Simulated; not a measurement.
# Counting the atoms in a cell of LaBi

LaBi in the cubic space group Pm3̄m, with a = 3.983 Å. This is the relaxed structure, by PBEsol.

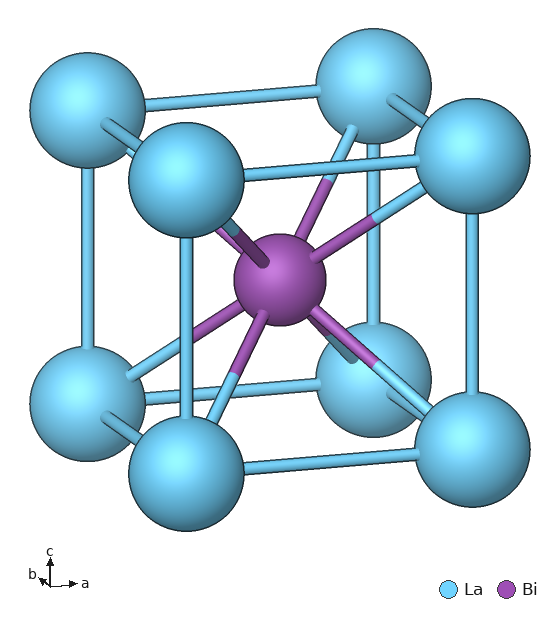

The picture shows more atoms than one cell owns: a corner is shared by eight cells, an edge by four and a face by two. That gives:

| element | place | drawn | share of each | atoms |
| --- | --- | --- | --- | --- |
| La | at a corner | 8 | 1/8 | 1 |
| Bi | inside | 1 | 1 | 1 |

So the cell holds 1 La and 1 Bi, which is one formula unit of LaBi.

Its volume is 63.17 Å³ and the atoms in it weigh 347.89 u, so the density is 347.89 × 1.6605 / 63.17 = 9.14 g/cm³.

This arrangement was built for the calculation; it isn't taken from a measured crystal.

Cost of the run (cell relaxation, PBEsol, LaBi, 2 atoms, k-mesh 10×10×10, cutoff 420 eV): 4.1 s of wall time on 4 threads of Arm Neoverse V2, shared host.
